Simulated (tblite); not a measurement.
# CH6Cl3NSi2: the cost of one run

The runs use tblite 0.8.0 and PySCF 2.14.0, with density-fitted response routines of our own; the level of theory stands in each step. All values are computed, except where a source is named. Atoms count from 0, in the outputs and in this text.

## 1. The molecule as given

13 atoms, charge 0, multiplicity 1; geometry from: force field or distance geometry start.

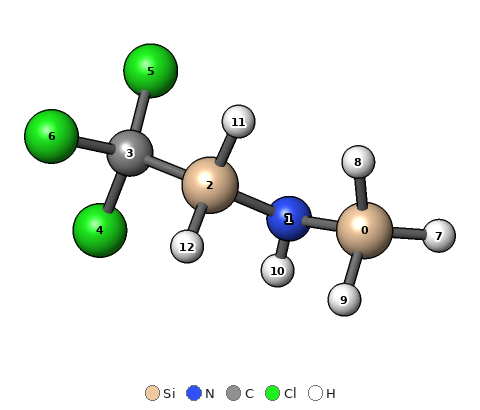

The starting geometry (silicon light orange, nitrogen blue, carbon grey, chlorine green, hydrogen white), atoms numbered; sticks join atoms by distance.

## 2. Optimising the geometry with GFN2-xTB

What the job is given:

```
{"job": {"kind": "relax", "xc": "GFN2-xTB", "basis": "xTB"}, "charge": 0, "multiplicity": 1}
Si     2.287400    -0.028200    -0.339800
N      0.605300    -0.498400    -0.829300
Si    -0.442400     0.231800     0.436700
C     -2.251400     0.130000    -0.005700
Cl    -2.700800    -1.588100    -0.228500
Cl    -2.689700     1.134600    -1.383200
Cl    -3.156500     0.641500     1.452300
H      3.244500    -0.180500    -1.425700
H      2.151700     1.391600     0.071200
H      2.606000    -0.887000     0.821400
H      0.524300    -1.536500    -0.849200
H     -0.032200     1.636000     0.550000
H     -0.150700    -0.446200     1.712100
```

Started as:

```
OMP_NUM_THREADS=1 python probes_run.py task.json out
```

One launch serves the whole session: the jobs run in the order shown.

**Question.** How long does this first job take on 1 thread of Intel Xeon at 2.50GHz, shared host?

About 2 s.
